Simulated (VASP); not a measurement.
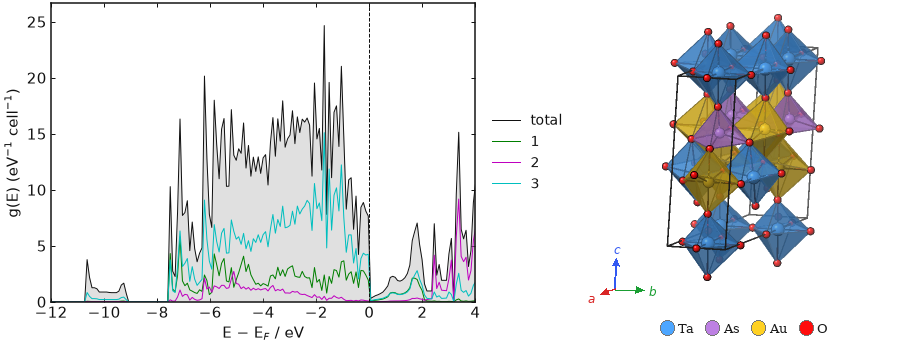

Density of states, beside the structure. Energies are counted from the Fermi level. The partial curves are projected inside the PAW spheres; the rest of the total lies in parts that aren't drawn and between the spheres.

System: Ta3AsAu2O13, space group Cm (No. 8), 19 atoms in the primitive cell; a = 7.07 Å, b = 7.07 Å, c = 10.51 Å, α = 99.28°, β = 99.28°, γ = 31.56°.

VASP 6.6.1; PBE, VASP PAW PBE potentials, release 64 (Ta_pv, As, Au, O), no spin polarisation, no spin-orbit coupling, 7×7×3 k mesh in the self-consistent step, 520 eV cutoff, Fermi-Dirac smearing of 0.05 eV.

**Assign each number in the legend. The candidates: Au d, O p, Ta d.**

1 is Au d; 2 is Ta d; 3 is O p.

**Metal or insulator, and how many states lie at the Fermi level?**

It is a metal. The density of states is about 4.2 per eV and cell at the Fermi level (mean within 0.1 eV) and changes fast nearby: within 0.3 eV it runs from 0.31 to 8.9 per eV and cell.

The density of states was taken on a 11×11×5 mesh with the tetrahedron method. Spin-orbit coupling is left out, which matters for Au, Ta and As. The bands overlap only a little at an even electron count, and semilocal functionals can close small gaps, so the real material need not be a metal. The cell was built by a generator and needn't be a form met in nature.

The VASP run behind this (19 atoms in its input) took 20 min of wall time on 4 MPI ranks of Intel Xeon 6975P-C (Granite Rapids). Command: `mpirun -np 4 vasp_std > vasp.out`. The host was shared with other jobs.
